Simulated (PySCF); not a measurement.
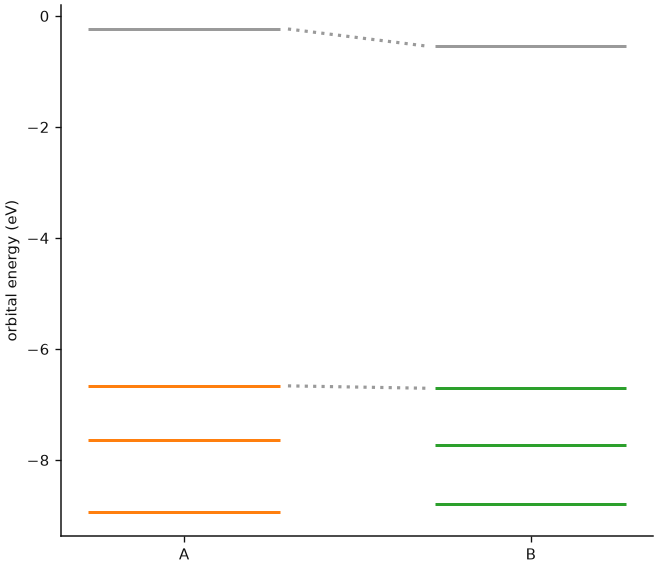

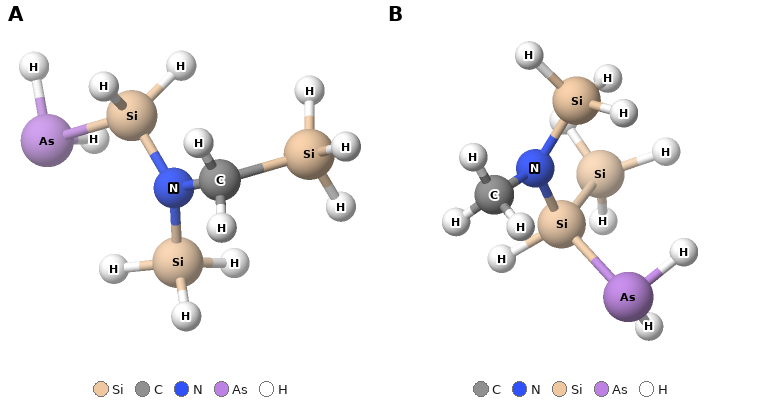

Related molecules: A is CH₁₂AsNSi₃, SMILES [SiH3]CN([SiH3])[SiH2][AsH2]; B is CH₁₂AsNSi₃, SMILES CN([SiH3])[Si@@H]([SiH3])[AsH2]. Frontier orbital energies, PBE0/def2-SVPD in PySCF, at a GFN2-xTB geometry (no frequency check); drawn are at most three filled levels and, in grey, the LUMO with any level within 0.03 eV of it; dotted lines join the HOMOs and the LUMOs.

> What does the change do to the frontier levels?

From A to B the HOMO hardly moves and the LUMO falls by 0.31 eV, so the separation goes from 6.43 to 6.16 eV.

Caveats, for all or some of the runs: one conformer of a flexible molecule; the tight-binding geometry is rougher than a DFT one and adds to the error.

Timing: of two timed runs behind this (TDDFT PBE0/def2-SVPD; inputs of 18 atoms), the shorter needed 63 s of wall time and the longer 73 s, on one thread of Arm Neoverse V2. The hosts were shared with other jobs, which can slow a run.
